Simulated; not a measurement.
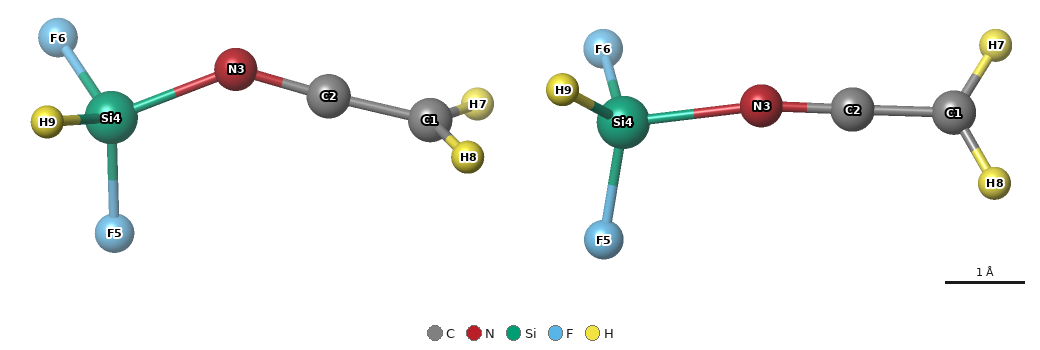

Two geometries of C₂H₃F₂NSi (coarse preliminary run), drawn at one scale. One is the start of a relaxation, the other its converged end. Style: ball-and-stick. Shown from a free direction.

Theory: RKS PBE-D4/def2-SVP. Settings: force threshold 0.03 eV/Å; at most 200 steps.

Q: Which of the two is the end point?

A: The left one is the relaxed one. The start comes from a force field. The largest move after the best rigid fit is that of H7, 0.90 Å. By element the largest moves are H 0.90 Å, F 0.52 Å, N 0.47 Å, C 0.18 Å, Si 0.12 Å. Near-neighbour distances that change, for instance: Si4–H9 1.405 → 1.483 Å, C2–N3 1.159 → 1.227 Å, Si4–F5 1.558 → 1.625 Å, N3–Si4 1.795 → 1.729 Å. Bond angles that change, for instance: C2–N3–Si4 163.4° → 140.4°, N3–Si4–F5 108.3° → 112.4°, N3–Si4–F6 103.8° → 107.0°. After 14 accepted moves (16 points after the start) the energy has fallen by 0.593 eV. Largest force component: 5.6 eV/Å at the start, 0.015 eV/Å at the end. The line search rejected the trial steps at points 5, 9 of the run, counted from 0. Cost: 20 s on 4 threads of Arm Neoverse V1 (shared host).
